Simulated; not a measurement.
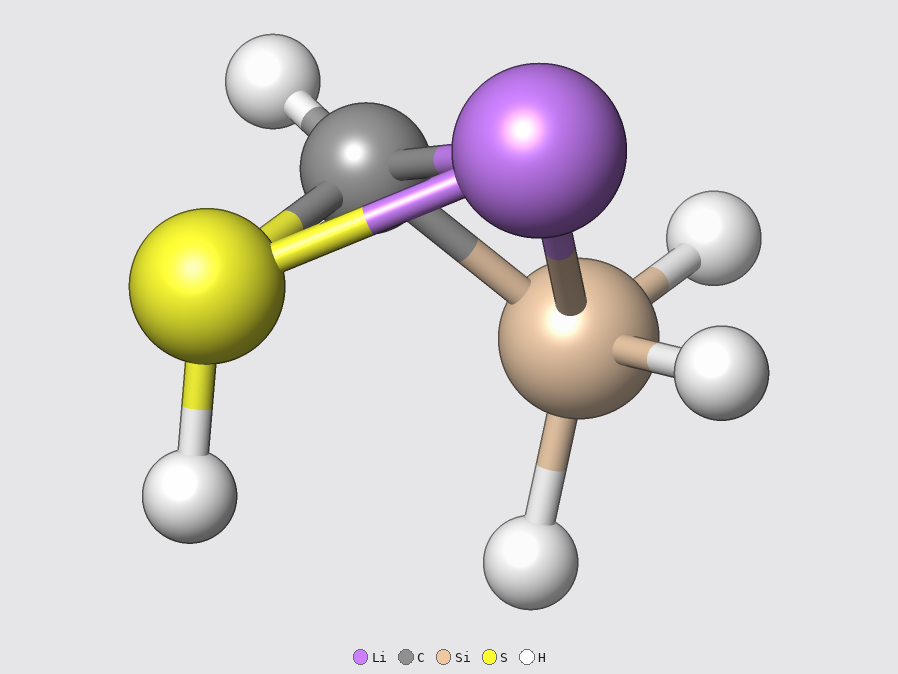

The computed structure is the end point of a PBE0-D4/def2-TZVP optimisation. No frequency run is at hand to confirm it as a minimum. Properties computed with RHF-CCSD(T), frozen core/def2-TZVPP.

Give the T1 diagnostic at this level.

Answer. 0.011.

A run of the CCSD(T)/def2-TZVPP calculation behind this (9 atoms in its input) took 42 s of wall time on 2 threads of Intel Xeon Platinum 8175M. The host was shared with other jobs. The program was a development build.
